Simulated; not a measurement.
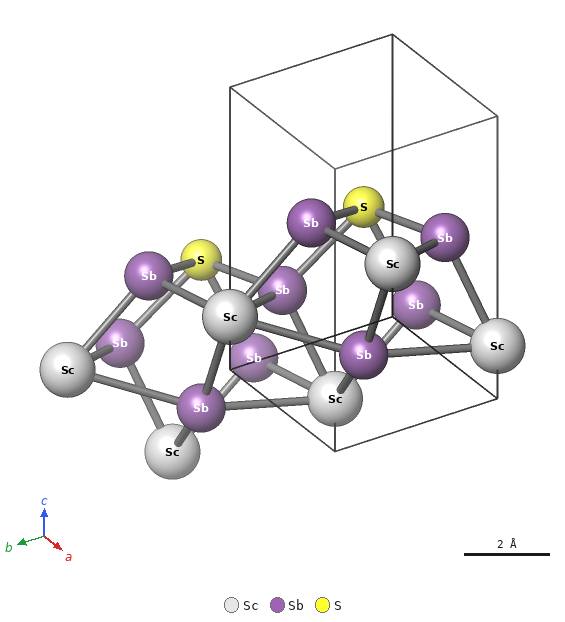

Figure 1. The input geometry (ball-and-stick view of the cell of the calculation, repeated 1 × 2 × 1, seen at an oblique angle).

# Band-structure calculation of ScSb3S

System: ScSb3S (5 atoms in the cell).
Method: DFT PBE, scalar-relativistic, plane waves, PAW, no spin polarisation.

The structure was made by a generator, so it may or may not be a known phase.

### Input file
```yaml
crystal:
  lattice:
    - [4.5736828232, 0.0, 0.0]
    - [0.0, 4.5736828232, 0.0]
    - [0.0, 0.0, 7.7357123113]
  atoms:
    - { symbol: Sc, position: [0.0, 0.0, 0.1868679417] }
    - { symbol: Sb, position: [0.5, 0.5, 0.1028828581] }
    - { symbol: Sb, position: [0.0, 0.5, 0.4255641019] }
    - { symbol: Sb, position: [0.5, 0.0, 0.4255641019] }
    - { symbol: S, position: [0.5, 0.5, 0.6270209964] }
basis:
  ecutwfc: 420
kpoints:
  mp_grid: { grid: [8, 8, 6] }
  band_path:
    path:
      - [[0.0, 0.0, 0.0], [0.0, 0.5, 0.0], [0.5, 0.5, 0.0], [0.0, 0.0, 0.0], [0.0, 0.0, 0.5], [0.0, 0.5, 0.5], [0.5, 0.5, 0.5], [0.0, 0.0, 0.5]]
      - [[0.0, 0.5, 0.0], [0.0, 0.5, 0.5]]
      - [[0.5, 0.5, 0.0], [0.5, 0.5, 0.5]]
    npoints: 14
hamiltonian:
  xc: pbe
scf:
  occupations: { method: gaussian, width: 0.1 }
  n_extra_bands: 12
output:
  forces: true
  stress: true
  eigenvalues: true
  populations: true
  dos: { projected: true, de: 0.02, nscf_kmesh: { grid: [10, 10, 8] } }
  bader: true
  write_density: true
  write_potential: true
  elf: true
  volumetric_format: npy
```

Launched with:
```bash
dft run input.yaml --threads 1 --pin off --max-ram 2560MiB --backend cpu --events-out ev --progress --plain --runs-dir out
```

### The program's output
```
scf.n_extra_bands = 12 over 31 filled bands (N_el = 62.0): the run solves 43 bands
Engine: dft, x86_64-unknown-linux-gnu
Pseudopotentials: kind: paw
Pseudopotential: Sc, paw, valence charge 11, recommended cutoff 420 eV (normal), Sc.paw
Pseudopotential: Sb, paw, valence charge 15, recommended cutoff 420 eV (normal), Sb.paw
Pseudopotential: S, paw, valence charge 6, recommended cutoff 420 eV (normal), S.paw
Functional definition: PBE
  parameter kappa = 0.804
  parameter beta = 0.06672455060314922
  exchange = pbe_x(kappa = kappa, mu = beta*pi^2/3)
  correlation = pbe_c(beta = beta)
Crystal: 5 atoms, lattice volume = 161.820 Å³
Basis set: ecut = 420 eV, 3169 PW (Γ), exchange–correlation on 64×64×108 points (8 copies of the dense FFT grid, shifted against one another)
Bands: 43, of which v1, the nominal top of the filled ones, is band 31 counted from 1 (30 counted from 0)
Symmetry: 8 space group operations
Space group: P4mm (ITA 99), of the structure as read, at distance tolerance 5.4e-5 Å
k-points: 60 of 384 (time reversal used)
Non-local potential: Sc, projectors of the file, l = 0: 3, l = 1: 2, l = 2: 3, l = 3: 1
Non-local potential: Sb, projectors of the file, l = 0: 2, l = 1: 2, l = 2: 2, l = 3: 2
Non-local potential: S, projectors of the file, l = 0: 2, l = 1: 2, l = 2: 2
PAW form: soft (Blöchl's): semilocal exchange-correlation on the pseudo side does not see the compensation charge
PAW one-centre angular grid: Sc, 590 points (default); XC on 64 Gauss nodes
PAW one-centre angular grid: Sb, 590 points (default); XC on 64 Gauss nodes
PAW one-centre angular grid: S, 110 points (default); XC on 64 Gauss nodes
Initial density: superposition of atomic densities (neutral atoms: chi_scale 0, normalization atom), corrected by the library's trained network
Initial wavefunctions: pseudopotential atomic-orbital guess
Functional: x = pbe(κ = 0.804, μ = 0.2195149727645171), c = pbe(β = 0.06672455060314922)
SCF iter   1: F=—  HF=-22491.944661 eV  |F-HF|=—  |Δ(HF+E_count)|=         —  Δρ=4.21e-3  dr2=1.40e-1  ethr=1.77e-3  ⟨swp⟩=8.6  Hψ=12264  notcnv=0  defer=4
preconditioner: auto → LDOS  [metal: Δε(μ)=0.082 eV  Ē_g=8.051 eV  σ=0.100 eV  W_gap=0.44  n_scr=36 (ndim 8)  ℏωp=14.3 eV  f_vac=0.178  D(μ)=1.41/eV (n_scr^D=2)  β→1.0]
SCF iter   2: F=—  HF=-22491.963950 eV  |F-HF|=—  |Δ(HF+E_count)|=   1.93e-2  Δρ=6.04e-3  dr2=2.60e-1  ethr=2.26e-4  ⟨swp⟩=2.5  Hψ=4235  notcnv=0  defer=200
SCF iter   3: F=—  HF=-22491.927259 eV  |F-HF|=—  |Δ(HF+E_count)|=   3.67e-2  Δρ=1.33e-3  dr2=1.06e-2  ethr=2.26e-4  ⟨swp⟩=2.0  Hψ=3066  notcnv=0  defer=200
SCF iter   4: F=—  HF=-22491.925766 eV  |F-HF|=—  |Δ(HF+E_count)|=   1.49e-3  Δρ=2.04e-4  dr2=1.55e-4  ethr=1.71e-5  ⟨swp⟩=2.0  Hψ=2640  notcnv=0  defer=200
SCF iter   5: F=—  HF=-22491.925788 eV  |F-HF|=—  |Δ(HF+E_count)|=   2.23e-5  Δρ=6.25e-5  dr2=1.16e-5  ethr=2.50e-7  ⟨swp⟩=3.0  Hψ=4515  notcnv=0  defer=200
SCF iter   6: F=—  HF=-22491.925829 eV  |F-HF|=—  |Δ(HF+E_count)|=   4.14e-5  Δρ=2.94e-5  dr2=3.67e-6  ethr=1.87e-8  ⟨swp⟩=2.0  Hψ=4384  notcnv=0  defer=142
SCF iter   7: F=—  HF=-22491.925829 eV  |F-HF|=—  |Δ(HF+E_count)|=   6.68e-9  Δρ=1.42e-5  dr2=7.06e-7  ethr=5.92e-9  ⟨swp⟩=2.0  Hψ=2787  notcnv=0  defer=142
SCF iter   8: F=-22491.925829 eV  HF=-22491.925829 eV  |F-HF|=4.92e-8  |Δ(HF+E_count)|=   6.34e-9  Δρ=4.38e-6  dr2=8.16e-8  ethr=1.61e-10  ⟨swp⟩=13.9  Hψ=18579  notcnv=0
SCF 1 converged in 8 iterations: F = -22491.925829 eV  dr2 = 8.16e-8
  greatest PAW one-centre occupation: 0.998 electrons in one spin orbital (limit 2), on the Sc atom at site 0 (counted from 0), in its partial waves of l = 0
NSCF: frozen V_eff on 129 k-points
NSCF: frozen V_eff on 105 k-points
SCF converged after 8 iterations
Free energy (F): -22491.925829 eV
Harris-Foulkes:  -22491.925829 eV  (|F-HF|=4.92e-8)
Internal energy: -22491.917931 eV  (E = F + TS)
E sigma→0 (E₀):  -22491.921880 eV
Entropy (-TS):   -0.007898 eV (-1.580 meV/atom)
Fermi energy:    7.267102 eV
--- Per-component energies (eV) ---
  E_band       = -826.836385
  E_kinetic    = 987.801992
  E_local      = -8384.435117  (includes V_loc(G=0)·N_el)
  E_nonlocal   = 1198.549700
  E_hartree    = 3739.913896
  E_xc         = -616.619659
  E_vxc        = -505.015892  (∫ρ·V_xc dr)
  E_paw        = -15281.386796  (= ΣΔE_a)
  E_vpaw       = -1603.556710  (= ΣTr[D̂ρ^β])
  E_aug_tail   = 0.000008  (compensation charges beyond the density's cutoff)
  E_ewald      = -4135.741955
  E_smearing   = -0.007898  (= −TS)
  E_closure    = 0.000000  (closes the sum)
  Σ components = -22491.925829   (vs F -22491.925829, Δ=0.00e0)
--- Forces (eV/Å), atoms counted from 1 ---
  atom   1  Sc     0.00000000     0.00000000     0.00017253
  atom   2  Sb     0.00000000     0.00000000     0.00109464
  atom   3  Sb     0.00000000     0.00000000    -0.00146143
  atom   4  Sb     0.00000000     0.00000000    -0.00146143
  atom   5  S     -0.00000000     0.00000000     0.00198824
  max |Σ_I F_I| component: 3.33e-4 eV/Å
--- Stress (GPa, compression-positive) ---
        0.002760       0.000000      -0.000000
        0.000000       0.002760       0.000000
       -0.000000       0.000000      -0.007763
  P = ⅓ Tr σ = -0.0007 GPa (-0.007 kbar)
--- Band table (eV; the first three rows and the last of 60) ---
  k-point 0: bands = ["-42.9033", "-22.2858", "-22.2425", "-22.2291", "-22.2291", "-22.2138", "-22.1214", "-22.1214", "-22.1179", "-22.0766", "-22.0396", "-21.6066", "-21.5487", "-21.5357", "-21.5357", "-21.4785", "-21.4785", "-21.4647", "-21.4541", "-6.8091", "-3.4938", "-1.3113", "-0.1321", "2.1887", "2.1887", "4.4437", "4.6400", "5.5402", "5.5402", "5.9518", "6.5777", "6.5777", "7.9057", "8.1416", "8.8090", "9.7090", "9.7090", "9.8216", "10.0616", "10.4106", "10.4106", "11.1662", "13.3359"]
  k-point 1: bands = ["-42.9033", "-22.2858", "-22.2425", "-22.2291", "-22.2291", "-22.2138", "-22.1214", "-22.1214", "-22.1179", "-22.0766", "-22.0396", "-21.6066", "-21.5487", "-21.5357", "-21.5357", "-21.4785", "-21.4785", "-21.4647", "-21.4541", "-6.8063", "-3.5257", "-1.2493", "-0.1318", "2.1914", "2.1914", "4.1360", "4.9279", "5.5137", "5.5137", "5.9441", "6.5932", "6.5932", "7.7202", "8.1418", "8.7951", "9.7479", "9.7479", "9.9662", "10.0908", "10.4341", "10.4341", "11.4536", "13.3921"]
  k-point 2: bands = ["-42.9033", "-22.2858", "-22.2425", "-22.2291", "-22.2291", "-22.2138", "-22.1214", "-22.1214", "-22.1180", "-22.0766", "-22.0396", "-21.6066", "-21.5487", "-21.5357", "-21.5357", "-21.4785", "-21.4785", "-21.4647", "-21.4541", "-6.8006", "-3.5858", "-1.1262", "-0.1313", "2.1969", "2.1969", "3.8226", "5.2160", "5.4635", "5.4635", "5.9288", "6.6214", "6.6214", "7.3787", "8.1422", "8.7771", "9.8240", "9.8240", "10.1495", "10.3285", "10.4903", "10.4903", "11.8364", "13.5316"]
  k-point 59: bands = ["-42.9029", "-22.2595", "-22.2595", "-22.2462", "-22.2045", "-22.1648", "-22.1648", "-22.1490", "-22.0816", "-22.0590", "-22.0590", "-21.5892", "-21.5554", "-21.5495", "-21.5495", "-21.4918", "-21.4918", "-21.4606", "-21.4509", "-5.8931", "-2.6154", "-2.6154", "-1.7011", "2.0209", "2.3602", "2.8879", "2.8879", "5.2824", "5.5650", "5.5650", "8.1929", "8.2678", "8.2678", "8.3045", "8.8195", "9.2516", "10.0808", "10.8181", "10.8181", "10.9496", "12.0017", "12.4693", "13.0036"]
--- Löwdin populations: 5 sites ---
  site symbol       q [e]
     0     Sc     10.4620
     1     Sb     15.3628
     2     Sb     14.7555
     3     Sb     14.7555
     4      S      6.3826
  spilling = 0.004544 (of n_electrons = 62.000000)
--- Bader charges: 5 sites ---
  site symbol  charge [e]  shift [e]
     0     Sc      1.3668     0.0002
     1     Sb     -0.7494     0.0000
     2     Sb      0.0703     0.0002
     3     Sb      0.0703     0.0002
     4      S     -0.7580     0.0001
  estimated error of the sums over rays = 4.3e-4 e
```

### File bader_charges.tsv
```
# site	symbol	x_ang	y_ang	z_ang	partial_charge_e	electrons	volume_ang3	relative_density_drop	shared_charge_e	partial_wave_shift_e
# quadrature_error_electrons = 4.3e-4
0	Sc	0.0000	0.0000	1.4456	1.36675	19.63325	15.93	-	1.36675	0.00025
1	Sb	2.2868	2.2868	0.7959	-0.74943	51.74943	47.83	-	-0.74943	0.00000
2	Sb	0.0000	2.2868	3.2920	0.07034	50.92966	27.18	-	0.07034	0.00017
3	Sb	2.2868	0.0000	3.2920	0.07035	50.92965	27.18	-	0.07035	0.00017
4	S	2.2868	2.2868	4.8505	-0.75802	16.75802	32.17	-	-0.75802	0.00010
```

### File populations.tsv
```
# site	symbol	l	j	q
# orbitals = lowdin
# n_electrons = 62.000000
# spilling = 0.004544
0	Sc	0_3S	-	1.983331
0	Sc	0_4S	-	0.495958
0	Sc	1_3P	-	5.992768
0	Sc	2_3D	-	1.989968
1	Sb	0_5S	-	1.818683
1	Sb	1_5P	-	3.546229
1	Sb	2_4D	-	9.997856
2	Sb	0_5S	-	1.815298
2	Sb	1_5P	-	2.942512
2	Sb	2_4D	-	9.997640
3	Sb	0_5S	-	1.815298
3	Sb	1_5P	-	2.942512
3	Sb	2_4D	-	9.997640
4	S	0_3S	-	1.881097
4	S	1_3P	-	4.501511
```

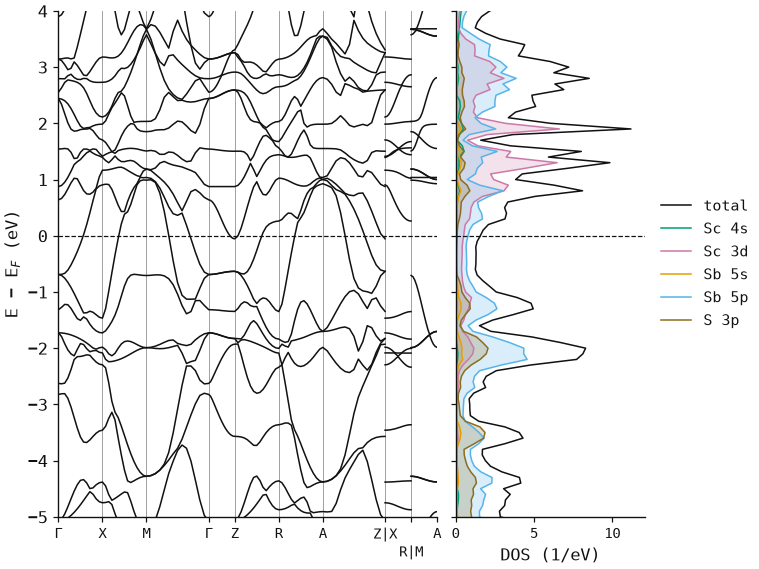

Figure 2. Band structure along Γ–X–M–Γ–Z–R–A–Z|X–R|M–A and density of states (projected on Löwdin-orthogonalised atomic shells), with energies from the Fermi level. Bands cross the Fermi level: a metal at this level of theory.

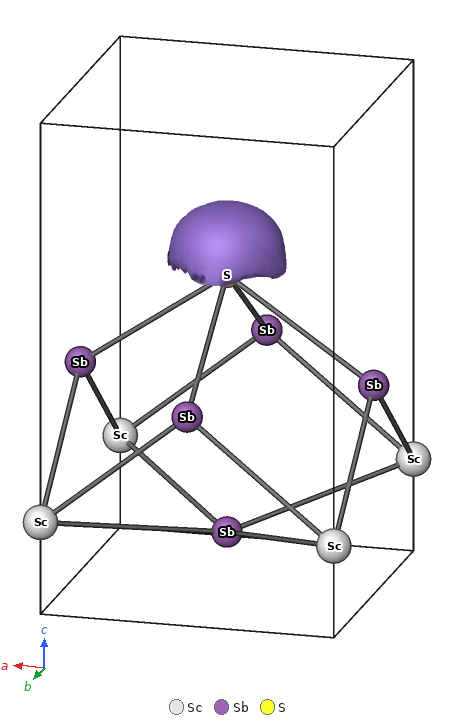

Figure 3. Isosurface of the ELF at 0.85 (purple), seen at an oblique angle. Core shells and regions of very low density are left out. Sticks mark near contacts. The outline is the cell set on symmetry axes. Along the contacts the grid gives the following. Sb–S (2.77 Å): the ELF is about 0.45 at the midpoint. Sc–Sb (2.94 Å): the ELF is about 0.50 at the midpoint; no shared electron pair. The fields are those of the smooth PAW valence density.

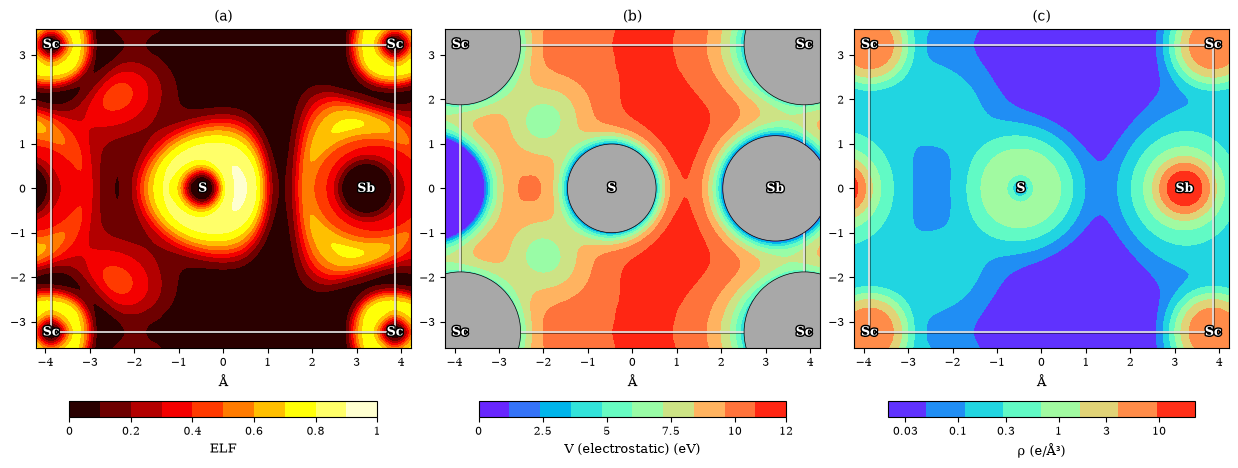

Figure 4. (a) ELF; (b) electrostatic potential (local pseudopotential plus Hartree) felt by an electron; (c) valence charge density (pseudo) on the (110) plane of the conventional cell. Grey discs, where drawn, cover atomic cores. Sc–Sb (3.30 Å): ρ at the midpoint is about 0.15 e/Å³, with its minimum of 0.13 e/Å³ about 1.4 Å from Sc; the ELF is about 0.50 at the midpoint, as expected for ionic bonding with no shared pair. The density dies away to nearly zero in the voids. The strong features right at Sc lie inside the PAW spheres (semicore, d or f shells) and say nothing about bonding. Outside the cores the potential energy rises away from the atoms and is highest about 2.0 Å from the nearest atoms; outside the discs it spans about 10 eV, and its zero is arbitrary.

### Key numbers

```json
{"quantity": "outcome", "value": "converged"}
{"quantity": "space group (tolerance 0.01 Å)", "value": "P4mm (99)"}
{"quantity": "electrons treated", "value": "62"}
{"quantity": "free energy", "value": "−22491.9258 eV"}
{"quantity": "Fermi energy", "value": "7.267 eV"}
{"quantity": "gap on the k-point mesh", "value": "none (metallic)"}
{"quantity": "pressure", "value": "0.00 GPa"}
{"quantity": "largest force (length of the vector)", "value": "0.002 eV/Å"}
{"quantity": "hardware", "value": "1 thread of Intel Xeon @ 2.90GHz (Ice Lake), 192 GiB of memory available, shared host"}
{"quantity": "wall time", "value": "2.4 min"}
{"quantity": "peak memory", "value": "0.85 GiB"}
```
